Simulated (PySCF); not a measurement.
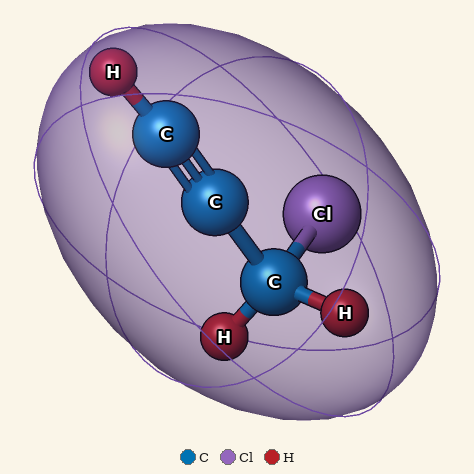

The ellipsoid shows the static dipole polarisability: its half-axes are proportional to the principal values. Geometry: a frame of a GFN2-xTB molecular-dynamics simulation, not a minimum. Method: PBE0/def2-SVPD (PySCF 2.14.0).

### How large and how anisotropic is the polarisability?

Principal values 36.7, 43.6, 68.3 bohr³; mean 49.5 bohr³ (7.34 Å³); anisotropy 28.7 bohr³, so the longest axis is 1.86 times the shortest.

Time and hardware: the TDDFT PBE0/def2-SVPD run behind this (7 atoms in its input) needed 12 s on one thread (processor not recorded).
